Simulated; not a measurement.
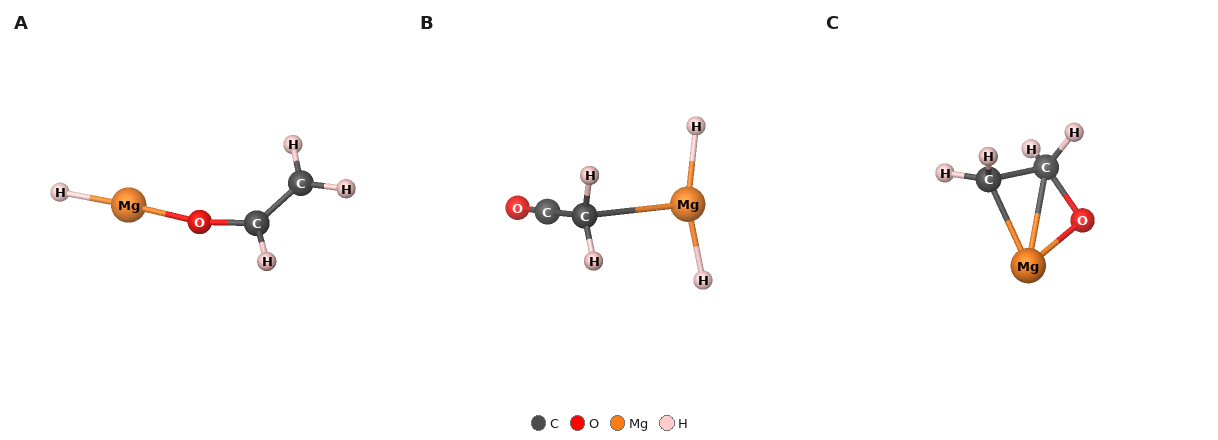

3 stationary structures of one formula. Geometries: PBE0-D4/def2-TZVP. Electronic energies: RHF-CCSD(T) (frozen core)/def2-TZVPP, without zero-point energy. No frequency run is at hand to confirm each as a minimum. Each is one conformer, not always the lowest.

Which structure is the most stable?

A is lowest (Cs); C lies 19.5 kcal/mol above it (Cs), B lies 44.9 kcal/mol above it (Cs).

Timing: 3 timed runs behind this (CCSD(T)/def2-TZVPP) took 74 s to 3.2 min of wall time each, on 2 threads of AMD EPYC 7571 or Arm Neoverse V1. Shared hosts; development build.
